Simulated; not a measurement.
# N: atomic calculation

System: a free N atom in the configuration [He] 2s2 2p3 (2p: 1.75 up, 1.25 down).
Method: non-relativistic Kohn-Sham, SCAN, spin-polarised, spherical densities, point nucleus (the in-house radial solver).

### Input file
```
Z 7
configuration [He] 2s2 2p1.75 2p1.25
relativity non-relativistic
functional scan,scan
spin polarised
nucleus point
```

Energies in input and log are in hartree, lengths in bohr.

Hardware: 1 CPU thread, shared host.

### The program's output
```
1s      1   1.0000         -14.31260033
2s      1   1.0000          -0.74009871
2p      1   1.7500          -0.28117212
1s      2   1.0000         -14.30025065
2s      2   1.0000          -0.70329238
2p      2   1.2500          -0.24594721
Etot -54.43653821197013
Ekin 54.266869388857394
Encl -127.99625683343851
Eh 25.876635899887187
Exc -6.583786667276213
err 7.893406695941293e-07
it 16
```

### Slater integrals of the outer shells (hartree)

| integral | value |
| --- | --- |
| F0(2p,2p) | 0.6394 |
| F2(2p,2p) | 0.2838 |
| F0(2p,2s) | 0.6640 |
| G1(2p,2s) | 0.4043 |
| F0(2p,1s) | 0.9337 |
| G1(2p,1s) | 0.0883 |
| F0(2s,2s) | 0.6939 |
| F0(2s,1s) | 0.9871 |
| G0(2s,1s) | 0.0693 |
| F0(1s,1s) | 4.1090 |

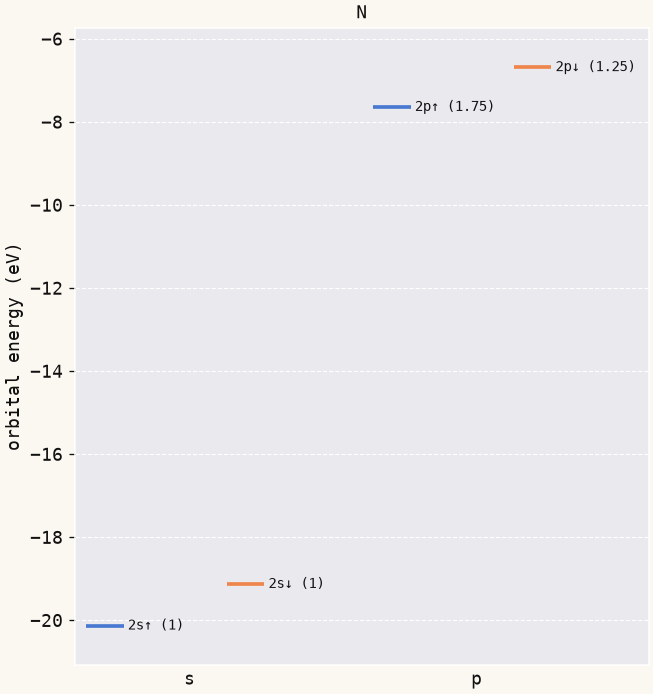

*The outer levels are drawn (occupations in brackets, up spins at the left of each column and down spins at the right).*

The highest occupied level is 2p down at −6.69 eV. From the top down the occupied levels run 2p down (−6.69 eV), 2p up (−7.65 eV), 2s down (−19.1 eV), 2s up (−20.1 eV). The largest exchange splitting (down less up) among the shells drawn in both spins is that of 2s, 1.00 eV.

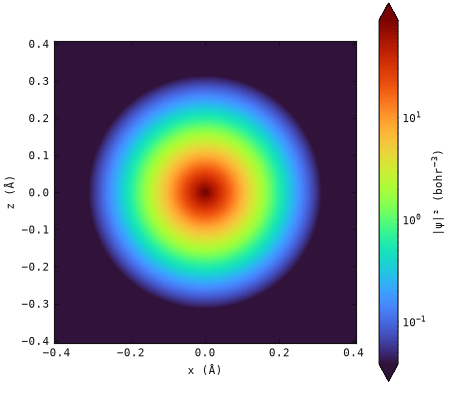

*One occupied orbital of down spin is shown. In the xz plane through the nucleus, the colour gives |ψ|² on a logarithmic scale. (1 bohr = 0.529 Å.) The radial function comes from the spherical calculation and is multiplied by a real spherical harmonic; the overall sign is chosen so that the largest lobe of P(r) is positive.*

It is 1s of down spin. It has no angular node and no radial node. The maximum of P² lies at 0.148 bohr, ⟨r⟩ = 0.229 bohr, 90 % of the charge lies within 0.410 bohr, and the eigenvalue is −389.1 eV, with 1 electron in the shell for this spin.

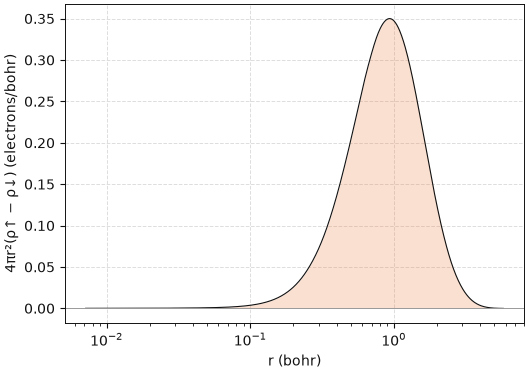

*The radial spin density.*

The curve integrates to 0.5 unpaired electrons, held by 2p (+0.5). Its largest value, 0.350 electrons/bohr, lies near r = 0.93 bohr. Regions of the opposite sign are negligible. At the nucleus the spin density is 0.0275 bohr⁻³.

### Results in brief

| quantity | value |
| --- | --- |
| outcome | converged |
| total energy | −54.436538 hartree |
| kinetic energy | 54.266869 hartree |
| electron–nucleus energy | −127.996257 hartree |
| Hartree energy | 25.876636 hartree |
| exchange–correlation energy | −6.583787 hartree |
| radius at density 0.001 e/bohr³ | 3.45 bohr |
| SCF iterations | 16 |

Time and hardware: the run behind this needed 0.07 s (wall time) on one thread (processor not recorded).
